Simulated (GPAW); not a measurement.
# Electron transmission: one W atom in a B chain

The transmission of one W atom in a B chain, at zero bias (PBE in GPAW, DZP basis). The grey steps count the channels that the perfect lead has open at each energy, the most that could pass. The atoms stand where they were built, without relaxation. Spin–orbit coupling is left out. Both spins are treated alike.

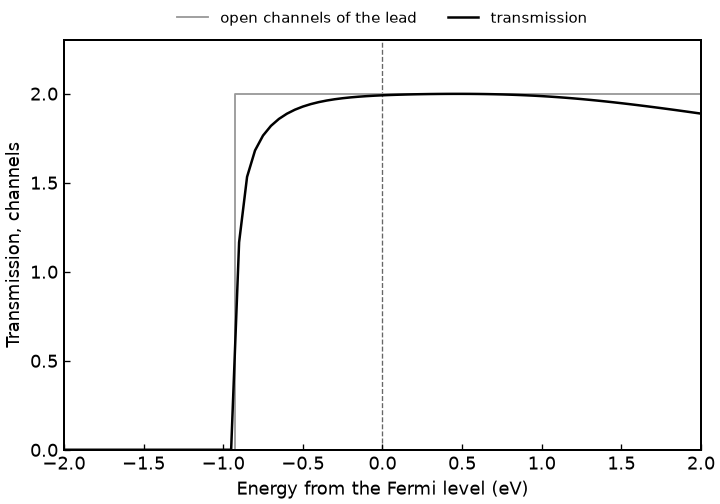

At the Fermi level the lead offers two channels for each spin, of which 1.99 get through. That makes a conductance of 1.99 G₀ (G₀ = 2e²/h). From −0.6 to 1.9 eV over 95 % of what the lead offers passes. The leads are straight, evenly spaced chains, which a free chain of such atoms needn't be.

Unless a measurement is named, the values are calculated.

The run (GPAW, transmission, PBE, LCAO, B12W, 13 atoms, k-mesh 1×1×4, basis dzp, transverse mesh 1×1) took 40 s on 1 thread of Arm Neoverse V2, shared host.
